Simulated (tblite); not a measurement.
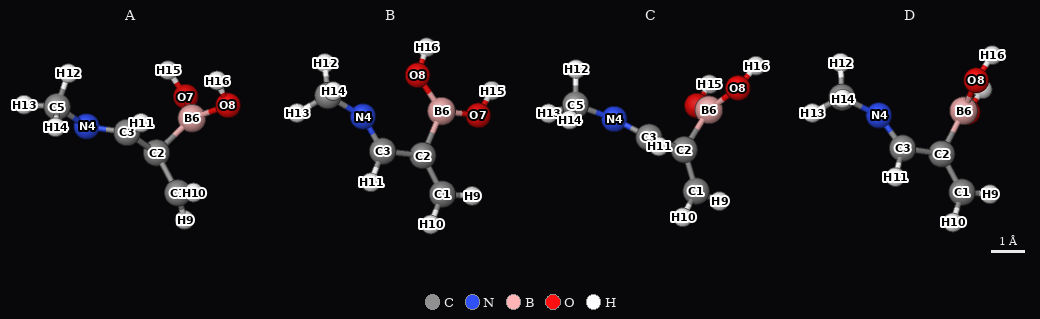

4 geometries from one relaxation of C$_{4}$H$_{8}$BNO$_{2}$ (charge +1, multiplicity 2), in shuffled order. Style: ball-and-stick. Shown at a tilt.

Computed with tblite 0.8.0, GFN2-xTB geometry optimisation, gas phase. 

Q: Put them in the order of the run, from the start to the converged end.

A: A, C, D, B. They are steps 0, 76, 105, 174, at +4.010 eV, +0.208 eV, +0.145 eV relative to the last. O8 moves most after the best rigid fit: 2.37 Å. By element the largest moves are O 2.37 Å, H 2.22 Å, N 0.85 Å, C 0.61 Å, B 0.47 Å. Some distances before and after: C1–C2 1.482 → 1.334 Å, B6–O7 1.458 → 1.331 Å, B6–O8 1.458 → 1.341 Å, N4–C5 1.435 → 1.375 Å. Among the angles between lasting bonds that change: C3–N4–C5 122.8° → 148.0°, B6–O8–H16 105.4° → 120.6°, C1–C2–B6 111.4° → 122.3°. Among other motions, groups turn about N4–C5 by about 135°, B6–O8 by about 90°, B6–O7 by about 90°. After 174 geometry steps the energy has fallen by 4.010 eV. The run took 0.87 s on 1 thread of Arm Neoverse V2, on a shared host.
